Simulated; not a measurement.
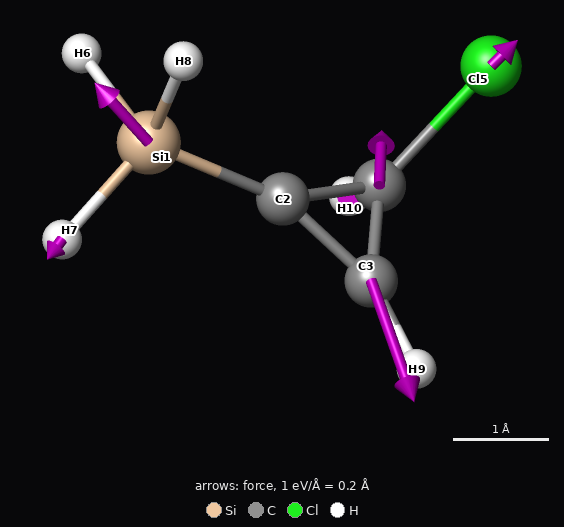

Starting geometry of C3H5ClSi (coarse preliminary run) with the computed forces as purple arrows. The picture is a ball-and-stick view, seen at a tilt.

The start comes from a force field.

All numbers below come from RKS PBE-D4/def2-SVP.

Input
```yaml
crystal:
  periodic: [false, false, false]
  atoms:
    - {symbol: Si, position_ang: [-0.895400, -0.907800, 0.944900]}
    - {symbol: C, position_ang: [0.222800, -0.046100, 0.005100]}
    - {symbol: C, position_ang: [1.406600, 0.326800, -0.293100]}
    - {symbol: C, position_ang: [0.478200, 0.801400, -1.145400]}
    - {symbol: Cl, position_ang: [-0.035100, 2.452200, -1.065200]}
    - {symbol: H, position_ang: [-2.150000, -1.161900, 0.125100]}
    - {symbol: H, position_ang: [-0.397100, -2.153400, 1.450000]}
    - {symbol: H, position_ang: [-1.348700, -0.055700, 2.101800]}
    - {symbol: H, position_ang: [2.480500, 0.328900, -0.013200]}
    - {symbol: H, position_ang: [0.321400, 0.364600, -2.107100]}
basis:
  gaussian: {orbitals: def2-SVP}
hamiltonian: {xc: pbe, dispersion: d4}
relax: {f_tol: 0.03, max_steps: 200}
```

Command:
```bash
dft run in.yaml --threads 4 --pin off --events-out ev --progress --plain --max-ram 10444MiB
```

Q: What follows when this structure is relaxed?

A: It isn't relaxed: the largest force vector, on C3, is 7.52 eV/Å. The final displacements have little in common with the starting forces (cosine between the two patterns 0.14). The energy falls by 22.2 kcal/mol in 11 accepted moves (12 points after the start). The largest force component goes from 7 to 0.025 eV/Å. The line search rejected the trial step at point 3 of the run, counted from 0. The atom that moves furthest after the best rigid fit is H6 (0.55 Å). Largest moves by element: H 0.55 Å, Cl 0.39 Å, C 0.21 Å, Si 0.13 Å. Some distances before and after: Si1–C2 1.696 → 1.859 Å, C3–C4 1.347 → 1.466 Å, C4–Cl5 1.731 → 1.816 Å, Si1–H7 1.434 → 1.503 Å. Among the angles between lasting bonds that change: C2–C4–H10 116.7° → 123.1°, Cl5–C4–H10 112.9° → 108.3°, Si1–C2–C4 148.4° → 144.1°. Among other motions, torsion angles change about Si1–C2 by about 30°.

Timing: the run behind this (10 atoms in its input) took 5.5 s of wall time on 4 threads of AMD EPYC 9R45. The host was shared, and the program was a development build.
